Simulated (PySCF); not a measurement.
# C₂H₇NSi₃: one change and its effect

System: C₂H₇NSi₃.
Method of the first run: GIAO PBE0/STO-3G NMR shielding, non-relativistic, gas phase (PySCF 2.14.0).

The geometry comes from this level: PBE0-D3(BJ)/def2-SVP. Text and figures count atoms from 1; the logs count them from 0 in places.

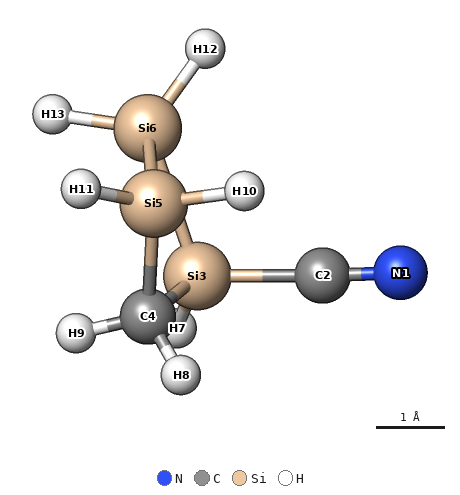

Fig. 1: The input geometry (ball-and-stick view, seen at a tilt; atoms are numbered from 1 in the order of the input). Bond lengths as drawn: C–H 1.10 Å, C–N 1.16 Å, C–Si 1.86 to 1.91 Å, H–Si 1.49 to 1.50 Å and Si–Si 2.35 to 2.36 Å.

### The input, the first run
```
{"job": {"kind": "nmr", "xc": "PBE0", "basis": "STO-3G", "pop": true}, "charge": 0, "multiplicity": 1}
N     -2.593541     1.055836    -1.847184
C     -2.029386     0.766932    -0.875106
Si    -1.062983     0.317033     0.650953
C     -0.244662    -1.360240     0.323052
Si     1.257190    -0.707851    -0.666609
Si     1.036434     1.363655     0.450418
H     -1.993715     0.436727     1.809453
H     -0.867180    -2.130833    -0.155794
H      0.121359    -1.754988     1.287698
H      0.915818    -0.562224    -2.112965
H      2.508743    -1.510279    -0.518357
H      1.168898     2.676170    -0.242812
H      1.758970     1.375151     1.760953
```

The first line tells a small driver script what to run in PySCF; the rest is the geometry in Å.

Command:
```bash
OMP_NUM_THREADS=1 python <driver script> task.json out
```

Hardware: 1 CPU thread, shared host.

### Output (the first run)
```
coarse grid: 12448 points
cycle   1  E = -991.4261238965  dE = -2.377e-02  |g| = 4.542e-01  |ddm| = 4.514e+00
cycle   2  E = -991.2686905695  dE =  1.574e-01  |g| = 9.041e-01  |ddm| = 1.420e+00
cycle   3  E = -991.4847526772  dE = -2.161e-01  |g| = 1.401e-01  |ddm| = 9.409e-01
cycle   4  E = -991.4902012718  dE = -5.449e-03  |g| = 2.001e-02  |ddm| = 1.822e-01
cycle   5  E = -991.4903238309  dE = -1.226e-04  |g| = 4.512e-03  |ddm| = 3.520e-02
cycle   6  E = -991.4903321155  dE = -8.285e-06  |g| = 5.698e-04  |ddm| = 8.770e-03
final grid: 106792 points
cycle   7  E = -991.4440630938  dE = -3.487e-06  |g| = 3.295e-03  |ddm| = 1.138e-02
cycle   8  E = -991.4440599711  dE =  3.123e-06  |g| = 4.814e-03  |ddm| = 1.003e-02
cycle   9  E = -991.4440660423  dE = -6.071e-06  |g| = 1.455e-03  |ddm| = 5.896e-03
cycle  10  E = -991.4440665895  dE = -5.472e-07  |g| = 8.641e-05  |ddm| = 1.451e-03
cycle  11  E = -991.4440665925  dE = -3.023e-09  |g| = 2.031e-05  |ddm| = 1.773e-04
cycle  12  E = -991.4440665926  dE = -1.346e-10  |g| = 3.679e-06  |ddm| = 3.029e-05
converged SCF energy = -991.4440665926

GIAO shielding tensors (ppm)
atom      isotropic    diamagn.    paramagn.     s11        s22        s33       span
  0 N       28.640     322.477    -293.838   -113.111   -110.803    309.833    422.944
  1 C      131.269     268.327    -137.058     51.214     53.420    289.172    237.958
  2 Si     542.946     871.623    -328.677    495.711    531.169    601.958    106.247
  3 C      236.784     250.483     -13.699    222.764    238.034    249.554     26.789
  4 Si     544.048     871.725    -327.676    478.942    537.512    615.691    136.748
  5 Si     566.832     872.507    -305.676    520.651    546.245    633.598    112.946
  6 H       29.863      30.462      -0.599     25.639     27.047     36.904     11.265
  7 H       32.448      31.253       1.195     26.834     27.888     42.621     15.787
  8 H       32.141      32.181      -0.041     27.758     28.151     40.513     12.756
  9 H       30.073      33.114      -3.042     26.479     28.104     35.636      9.157
 10 H       30.296      30.943      -0.647     26.295     27.076     37.517     11.222
 11 H       30.429      31.270      -0.841     26.726     27.815     36.746     10.020
 12 H       30.572      31.533      -0.961     26.511     28.317     36.887     10.376
```

The second run used a changed input.

### The two runs side by side

| quantity | the first run | the second run |
| --- | --- | --- |
| outcome | converged | converged |
| total energy (hartree) | −991.444067 | −1002.740775 |
| HOMO (eV) | −5.31 | −7.74 |
| LUMO (eV) | 3.98 | −1.02 |
| dipole moment (D) | 3.85 | 3.83 |
| shielding of N1 (ppm) | 28.6 | −78.1 |
| shielding of C2 (ppm) | 131.3 | 76.5 |
| shielding of Si3 (ppm) | 542.9 | 469.3 |
| shielding of C4 (ppm) | 236.8 | 197.5 |
| shielding of Si5 (ppm) | 544.0 | 463.8 |
| shielding of Si6 (ppm) | 566.8 | 489.9 |
| shielding of H11 (ppm) | 30.3 | 26.6 |
| SCF iterations | 12 | 13 |
| basis functions | 49 | 131 |
| wall time (shared host) | 4.6 s | 14 s |

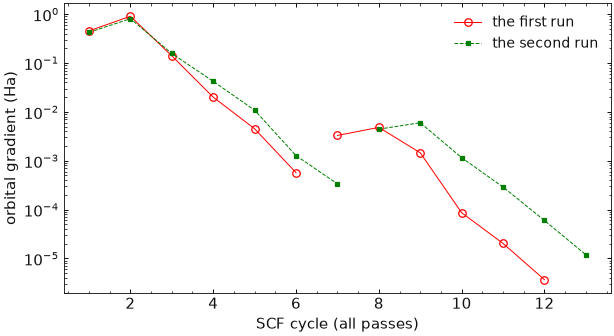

Fig. 2: Convergence of the two runs: orbital gradient against the SCF cycle. A break in a curve parts two SCF passes (coarse and final grid). The first run takes 12 cycles in all, and the second run takes 13.

Which change of the input explains these differences?

The change (lines with − go, lines with + come):
```diff
-"basis": "STO-3G"
+"basis": "def2-SVP"
```

The total energy of the second run is 7088.8 kcal/mol lower, which measures the change of settings and not a stability. The HOMO goes from −5.31 to −7.74 eV. The LUMO goes from 3.98 to −1.02 eV. Of all shieldings, the largest change is that of N1, by −106.7 ppm. The SCF takes 13 iterations against 12. The basis functions go from 49 to 131.

### Output (the second run)
```
coarse grid: 12448 points
cycle   1  E = -1002.5677356299  dE =  3.171e-01  |g| = 4.240e-01  |ddm| = 3.702e+00
cycle   2  E = -1002.4557724294  dE =  1.120e-01  |g| = 8.065e-01  |ddm| = 9.802e-01
cycle   3  E = -1002.6109727611  dE = -1.552e-01  |g| = 1.565e-01  |ddm| = 6.423e-01
cycle   4  E = -1002.6163709887  dE = -5.398e-03  |g| = 4.216e-02  |ddm| = 1.530e-01
cycle   5  E = -1002.6168089165  dE = -4.379e-04  |g| = 1.082e-02  |ddm| = 5.325e-02
cycle   6  E = -1002.6168476947  dE = -3.878e-05  |g| = 1.274e-03  |ddm| = 1.579e-02
cycle   7  E = -1002.6168482482  dE = -5.535e-07  |g| = 3.366e-04  |ddm| = 2.293e-03
final grid: 106792 points
cycle   8  E = -1002.7407696746  dE = -8.905e-06  |g| = 4.433e-03  |ddm| = 1.702e-02
cycle   9  E = -1002.7407654361  dE =  4.238e-06  |g| = 5.991e-03  |ddm| = 1.017e-02
cycle  10  E = -1002.7407748182  dE = -9.382e-06  |g| = 1.154e-03  |ddm| = 5.958e-03
cycle  11  E = -1002.7407751125  dE = -2.943e-07  |g| = 2.893e-04  |ddm| = 9.369e-04
cycle  12  E = -1002.7407751336  dE = -2.110e-08  |g| = 5.990e-05  |ddm| = 3.245e-04
cycle  13  E = -1002.7407751346  dE = -9.845e-10  |g| = 1.189e-05  |ddm| = 7.761e-05
converged SCF energy = -1002.7407751346

GIAO shielding tensors (ppm)
atom      isotropic    diamagn.    paramagn.     s11        s22        s33       span
  0 N      -78.055     327.484    -405.539   -262.759   -252.853    281.448    544.207
  1 C       76.494     271.304    -194.810    -31.501    -27.312    288.295    319.796
  2 Si     469.254     880.734    -411.480    425.500    467.824    514.438     88.938
  3 C      197.459     251.516     -54.057    189.387    194.167    208.823     19.436
  4 Si     463.832     880.529    -416.697    421.377    453.390    516.730     95.353
  5 Si     489.857     881.363    -391.506    448.217    500.797    520.559     72.342
  6 H       26.330      28.618      -2.288     22.892     23.685     32.411      9.519
  7 H       30.670      30.304       0.366     26.184     26.714     39.112     12.928
  8 H       31.158      30.959       0.200     27.451     28.129     37.896     10.445
  9 H       26.582      30.276      -3.694     23.888     25.014     30.843      6.955
 10 H       26.623      28.860      -2.237     22.924     24.131     32.814      9.890
 11 H       27.261      29.078      -1.817     23.926     24.524     33.333      9.407
 12 H       27.346      29.557      -2.211     24.425     25.507     32.107      7.683
```

Hardware for the timed runs behind this: one thread of Arm Neoverse V1. The machines were shared with other jobs.
